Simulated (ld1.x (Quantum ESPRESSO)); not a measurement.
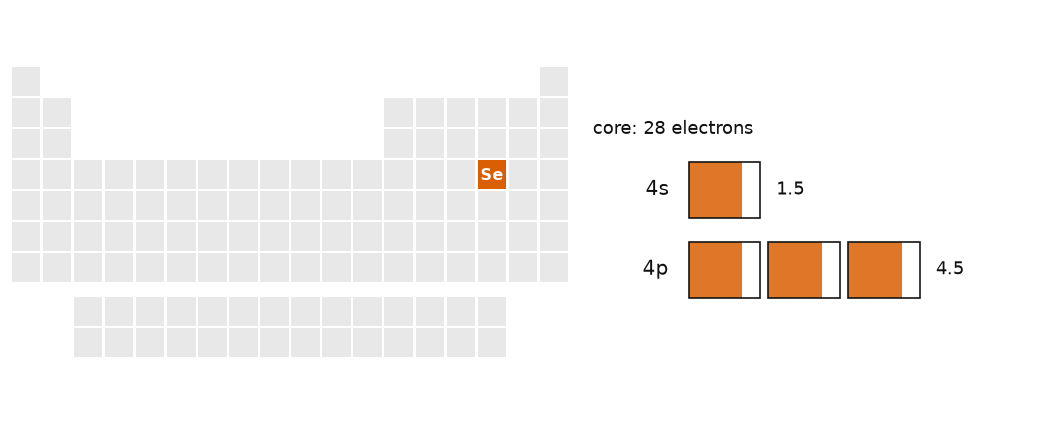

Figure 1. Left, the place of selenium in the periodic table; right, the valence shells of the reference configuration: a box for each of the 2l + 1 orbitals, shaded by the share of the shell that is filled, with the electron count at the right.

Pseudopotential generation for Se (part 1 of 2)

System: selenium (Se, Z = 34), core [Ar] 3d10, reference valence 4s1.5 4p4.5, valence charge 6.
Method: TM potential, PBE, scalar-relativistic, made with ld1.x (Quantum ESPRESSO) 7.5.

Input file:
```
 &input
   title='Se', zed=34., rel=1, dft='PBE', iswitch=3,
   config='[Ar] 3d10 4s1.5 4p4.5 4d-2',
   nld=3, rlderiv=1.55, eminld=-3.0, emaxld=5.0, deld=0.02
 /
 &inputp
   pseudotype=2, tm=.true., lloc=0,
   nlcc=.false.,
   file_pseudopw='Se.UPF', file_wfcaegen='ae.wfc', file_wfcncgen='nc.wfc', file_beta='beta', file_chi='chi'
 /
3
4P  2  1   4.50   0.00  1.40  1.40  0.0
4D  3  2  -2.00   0.05  1.05  1.05  0.0
4S  1  0   1.50   0.00  1.15  1.15  0.0
 &test
   configts(1)='4s1.5 4p4.5'
 /
```

Input of the test run:
```
 &input
   title='Se', zed=34., rel=1, dft='PBE', iswitch=2,
   config='[Ar] 3d10 4s1.5 4p4.5 4d-2'
 /
 &test
   file_pseudo='Se.UPF', nconf=8,
   configts(1)='4s1.5 4p4.5',
   configts(2)='4s2 4p4',
   configts(3)='4s2 4p3',
   configts(4)='4s2 4p2',
   configts(5)='4s2 4p1',
   configts(6)='4s0 4p6',
   configts(7)='4s2 4p0',
   configts(8)='4s1 4p4'
 /
```

Launched with:
```bash
ld1.x < Se.in > Se.out
```

Log:
```
     Program LD1 v.7.5
     --------------------------- All-electron run ----------------------------

     Se
     scalar relativistic calculation

     atomic number is 34.00
     dft =PBE   lsd =0 sic =0 latt =0  beta=0.20 tr2=1.0E-14
     Exchange-correlation= PBE
                           (   1   4   3   4   0   0   0)
     mesh =1211 r(mesh) =  99.34906 a.u. xmin = -7.00 dx = 0.01250
     1 Ry =  13.60569312 eV, c = 137.03599908

     n l     nl                  e(Ry)          e(Ha)          e(eV)
     1 0     1S 1( 2.00)      -919.1726      -459.5863    -12505.9799
     2 0     2S 1( 2.00)      -118.1869       -59.0935     -1608.0149
     2 1     2P 1( 6.00)      -103.9585       -51.9792     -1414.4271
     3 0     3S 1( 2.00)       -15.7537        -7.8769      -214.3406
     3 1     3P 1( 6.00)       -11.3044        -5.6522      -153.8036
     3 2     3D 1(10.00)        -3.9638        -1.9819       -53.9305
     4 0     4S 1( 1.50)        -1.3015        -0.6507       -17.7075
     4 1     4P 1( 4.50)        -0.5016        -0.2508        -6.8246

     final scf error:  3.1E-15 reached in  35 iterations

     Etot =   -4859.532954 Ry,   -2429.766477 Ha,  -66117.314095 eV

     Ekin =    4958.789019 Ry,    2479.394509 Ha,   67467.761649 eV
     Encl =  -11713.532802 Ry,   -5856.766401 Ha, -159370.732689 eV
     Eh   =    2070.759498 Ry,    1035.379749 Ha,   28174.118265 eV
     Exc  =    -175.548669 Ry,     -87.774335 Ha,   -2388.461319 eV

     normalization and overlap integrals

     s(1S/1S) =  1.000000  <r> =   0.0441  <r2> =    0.0026  r(max) =   0.0287
     s(2S/2S) =  1.000000  <r> =   0.1959  <r2> =    0.0453  r(max) =   0.1651
     s(2P/2P) =  1.000000  <r> =   0.1711  <r2> =    0.0359  r(max) =   0.1318
     s(3S/3S) =  1.000000  <r> =   0.5740  <r2> =    0.3793  r(max) =   0.5021
     s(3P/3P) =  1.000000  <r> =   0.5895  <r2> =    0.4077  r(max) =   0.5021
     s(3D/3D) =  1.000000  <r> =   0.6301  <r2> =    0.4966  r(max) =   0.4544
     s(4S/4S) =  1.000000  <r> =   1.7868  <r2> =    3.6697  r(max) =   1.5085
     s(4P/4P) =  1.000000  <r> =   2.2769  <r2> =    6.1269  r(max) =   1.7970

     ------------------------ End of All-electron run ------------------------

     --------------------- Generating NC pseudopotential ---------------------

      Generating local pot.: lloc=0, matching radius rcloc =   1.1500

      Wfc   4P  rcut= 1.417  Using Troullier-Martins method

      Wfc   4D  rcut= 1.050  Using Troullier-Martins method

     ------------------- End of pseudopotential generation -------------------

     --------------------------- All-electron run ----------------------------

     Se
     scalar relativistic calculation

     atomic number is 34.00
     dft =PBE   lsd =0 sic =0 latt =0  beta=0.20 tr2=1.0E-14
     Exchange-correlation= PBE
                           (   1   4   3   4   0   0   0)
     mesh =1211 r(mesh) =  99.34906 a.u. xmin = -7.00 dx = 0.01250
     1 Ry =  13.60569312 eV, c = 137.03599908

     n l     nl                  e(Ry)          e(Ha)          e(eV)
     1 0     1S 1( 2.00)      -919.1726      -459.5863    -12505.9799
     2 0     2S 1( 2.00)      -118.1869       -59.0935     -1608.0149
     2 1     2P 1( 6.00)      -103.9585       -51.9792     -1414.4271
     3 0     3S 1( 2.00)       -15.7537        -7.8769      -214.3406
     3 1     3P 1( 6.00)       -11.3044        -5.6522      -153.8036
     3 2     3D 1(10.00)        -3.9638        -1.9819       -53.9305
     4 0     4S 1( 1.50)        -1.3015        -0.6507       -17.7075
     4 1     4P 1( 4.50)        -0.5016        -0.2508        -6.8246

     final scf error:  3.1E-15 reached in  35 iterations

     Etot =   -4859.532954 Ry,   -2429.766477 Ha,  -66117.314095 eV

     Ekin =    4958.789019 Ry,    2479.394509 Ha,   67467.761649 eV
     Encl =  -11713.532802 Ry,   -5856.766401 Ha, -159370.732689 eV
     Eh   =    2070.759498 Ry,    1035.379749 Ha,   28174.118265 eV
     Exc  =    -175.548669 Ry,     -87.774335 Ha,   -2388.461319 eV

     normalization and overlap integrals

     s(1S/1S) =  1.000000  <r> =   0.0441  <r2> =    0.0026  r(max) =   0.0287
     s(2S/2S) =  1.000000  <r> =   0.1959  <r2> =    0.0453  r(max) =   0.1651
     s(2P/2P) =  1.000000  <r> =   0.1711  <r2> =    0.0359  r(max) =   0.1318
     s(3S/3S) =  1.000000  <r> =   0.5740  <r2> =    0.3793  r(max) =   0.5021
     s(3P/3P) =  1.000000  <r> =   0.5895  <r2> =    0.4077  r(max) =   0.5021
     s(3D/3D) =  1.000000  <r> =   0.6301  <r2> =    0.4966  r(max) =   0.4544
     s(4S/4S) =  1.000000  <r> =   1.7868  <r2> =    3.6697  r(max) =   1.5085
     s(4P/4P) =  1.000000  <r> =   2.2769  <r2> =    6.1269  r(max) =   1.7970

     ------------------------ End of All-electron run ------------------------

     Computing logarithmic derivative in   1.55645
     Computing logarithmic derivative in   1.55645
     Computing the partial wave expansion
       no projector for channel:   0
     R is outside the sphere for l=    1 j= 0.00
     R is outside the sphere for l=    2 j= 0.00

     ---------------------- Testing the pseudopotential ----------------------

     Se
     scalar relativistic calculation

     atomic number is 34.00   valence charge is  6.00
     dft =PBE   lsd =0 sic =0 latt =0  beta=0.20 tr2=1.0E-14
     mesh =1211 r(mesh) =  99.34906 xmin = -7.00 dx = 0.01250

     n l     nl             e AE (Ry)        e PS (Ry)    De AE-PS (Ry)
     1 0     4S   1( 1.50)       -1.30148       -1.30147       -0.00001
     2 1     4P   1( 4.50)       -0.50160       -0.50159       -0.00001

     eps = 9.6E-15  iter = 17

     Etot =   -4859.532954 Ry,   -2429.766477 Ha,  -66117.314095 eV
     Etotps =   -18.239964 Ry,      -9.119982 Ha,    -248.167354 eV

     Ekin =       6.396804 Ry,       3.198402 Ha,      87.032958 eV
     Encl =     -35.752838 Ry,     -17.876419 Ha,    -486.442141 eV
     Ehrt =      15.145540 Ry,       7.572770 Ha,     206.065573 eV
     Ecxc =      -3.799610 Ry,      -1.899805 Ha,     -51.696325 eV
     Epseu=      -0.229861 Ry,      -0.114931 Ha,      -3.127420 eV

     ---------------------- End of pseudopotential test ----------------------
```

Output of the test run (extracts):
```
     ---------------------- Testing the pseudopotential ----------------------

     Se
     scalar relativistic calculation

     atomic number is 34.00   valence charge is  6.00
     dft =PBE   lsd =0 sic =0 latt =0  beta=0.20 tr2=1.0E-14
     mesh =1211 r(mesh) =  99.34906 xmin = -7.00 dx = 0.01250

     n l     nl             e AE (Ry)        e PS (Ry)    De AE-PS (Ry)
     1 0     4S   1( 1.50)       -1.30148       -1.30147       -0.00001
     2 1     4P   1( 4.50)       -0.50160       -0.50159       -0.00001

     eps = 1.2E-16  iter = 18

     Etot =   -4859.532954 Ry,   -2429.766477 Ha,  -66117.314095 eV
     Etotps =   -18.239964 Ry,      -9.119982 Ha,    -248.167355 eV

     Ekin =       6.396804 Ry,       3.198402 Ha,      87.032957 eV
     Encl =     -35.752838 Ry,     -17.876419 Ha,    -486.442142 eV
     Ehrt =      15.145540 Ry,       7.572770 Ha,     206.065574 eV
     Ecxc =      -3.799610 Ry,      -1.899805 Ha,     -51.696325 eV
     Epseu=      -0.229861 Ry,      -0.114931 Ha,      -3.127419 eV

     ---------------------- End of pseudopotential test ----------------------

     ---------------------- Testing the pseudopotential ----------------------

     Se
     scalar relativistic calculation

     atomic number is 34.00   valence charge is  6.00
     dft =PBE   lsd =0 sic =0 latt =0  beta=0.20 tr2=1.0E-14
     mesh =1211 r(mesh) =  99.34906 xmin = -7.00 dx = 0.01250

     n l     nl             e AE (Ry)        e PS (Ry)    De AE-PS (Ry)
     1 0     4S   1( 2.00)       -1.27058       -1.27069        0.00011
     2 1     4P   1( 4.00)       -0.47858       -0.47827       -0.00031

     eps = 8.8E-15  iter = 18

     Etot =   -4859.930912 Ry,   -2429.965456 Ha,  -66122.728588 eV
     Etotps =   -18.638059 Ry,      -9.319029 Ha,    -253.583706 eV
     dEtot_ae =      -0.397958 Ry
     dEtot_ps =      -0.398094 Ry,   Delta E=       0.000136 Ry

     Ekin =       6.160878 Ry,       3.080439 Ha,      83.823020 eV
     Encl =     -36.058270 Ry,     -18.029135 Ha,    -490.597750 eV
     Ehrt =      15.309076 Ry,       7.654538 Ha,     208.290591 eV
     Ecxc =      -3.837404 Ry,      -1.918702 Ha,     -52.210543 eV
     Epseu=      -0.212339 Ry,      -0.106170 Ha,      -2.889024 eV

     ---------------------- End of pseudopotential test ----------------------

     ---------------------- Testing the pseudopotential ----------------------

     Se
     scalar relativistic calculation

     atomic number is 34.00   valence charge is  6.00
     dft =PBE   lsd =0 sic =0 latt =0  beta=0.20 tr2=1.0E-14
     mesh =1211 r(mesh) =  99.34906 xmin = -7.00 dx = 0.01250

     n l     nl             e AE (Ry)        e PS (Ry)    De AE-PS (Ry)
     1 0     4S   1( 2.00)       -1.97407       -1.97605        0.00198
     2 1     4P   1( 3.00)       -1.13236       -1.13310        0.00074

     eps = 3.3E-15  iter = 16

     Etot =   -4859.133820 Ry,   -2429.566910 Ha,  -66111.883602 eV
     Etotps =   -17.840694 Ry,      -8.920347 Ha,    -242.735002 eV
     dEtot_ae =       0.399134 Ry
     dEtot_ps =       0.399271 Ry,   Delta E=      -0.000137 Ry

     Ekin =       5.657015 Ry,       2.828507 Ha,      76.967604 eV
     Encl =     -31.514998 Ry,     -15.757499 Ha,    -428.783394 eV
     Ehrt =      11.441640 Ry,       5.720820 Ha,     155.671443 eV
     Ecxc =      -3.264650 Ry,      -1.632325 Ha,     -44.417823 eV
     Epseu=      -0.159700 Ry,      -0.079850 Ha,      -2.172833 eV

     ---------------------- End of pseudopotential test ----------------------

     ---------------------- Testing the pseudopotential ----------------------

     Se
     scalar relativistic calculation

     atomic number is 34.00   valence charge is  6.00
     dft =PBE   lsd =0 sic =0 latt =0  beta=0.20 tr2=1.0E-14
     mesh =1211 r(mesh) =  99.34906 xmin = -7.00 dx = 0.01250

     n l     nl             e AE (Ry)        e PS (Ry)    De AE-PS (Ry)
     1 0     4S   1( 2.00)       -2.76610       -2.77054        0.00445
     2 1     4P   1( 2.00)       -1.87154       -1.87340        0.00185

     eps = 4.9E-15  iter = 21

     Etot =   -4857.638255 Ry,   -2428.819128 Ha,  -66091.535400 eV
     Etotps =   -16.343520 Ry,      -8.171760 Ha,    -222.364916 eV
     dEtot_ae =       1.894699 Ry
     dEtot_ps =       1.896444 Ry,   Delta E=      -0.001745 Ry

     Ekin =       4.837849 Ry,       2.418925 Ha,      65.822289 eV
     Encl =     -26.281810 Ry,     -13.140905 Ha,    -357.582241 eV
     Ehrt =       7.812773 Ry,       3.906386 Ha,     106.298189 eV
     Ecxc =      -2.613962 Ry,      -1.306981 Ha,     -35.564761 eV
     Epseu=      -0.098370 Ry,      -0.049185 Ha,      -1.338392 eV

     ---------------------- End of pseudopotential test ----------------------

     ---------------------- Testing the pseudopotential ----------------------

     Se
     scalar relativistic calculation

     atomic number is 34.00   valence charge is  6.00
     dft =PBE   lsd =0 sic =0 latt =0  beta=0.20 tr2=1.0E-14
     mesh =1211 r(mesh) =  99.34906 xmin = -7.00 dx = 0.01250

     n l     nl             e AE (Ry)        e PS (Ry)    De AE-PS (Ry)
     1 0     4S   1( 2.00)       -3.62504       -3.63007        0.00503  !
     2 1     4P   1( 1.00)       -2.67637       -2.67645        0.00008

     eps = 4.8E-15  iter = 15

     Etot =   -4855.369484 Ry,   -2427.684742 Ha,  -66060.667194 eV
     Etotps =   -14.072977 Ry,      -7.036489 Ha,    -191.472613 eV
     dEtot_ae =       4.163470 Ry
     dEtot_ps =       4.166987 Ry,   Delta E=      -0.003516 Ry

     Ekin =       3.709508 Ry,       1.854754 Ha,      50.470427 eV
     Encl =     -20.503886 Ry,     -10.251943 Ha,    -278.969578 eV
     Ehrt =       4.689054 Ry,       2.344527 Ha,      63.797824 eV
     Ecxc =      -1.926174 Ry,      -0.963087 Ha,     -26.206937 eV
     Epseu=      -0.041479 Ry,      -0.020739 Ha,      -0.564349 eV

     ---------------------- End of pseudopotential test ----------------------
```

(Continued in part 2.) Outcome of the run: generated, with a ghost state.

The run behind this needed 1.8 s on one thread (processor not recorded).
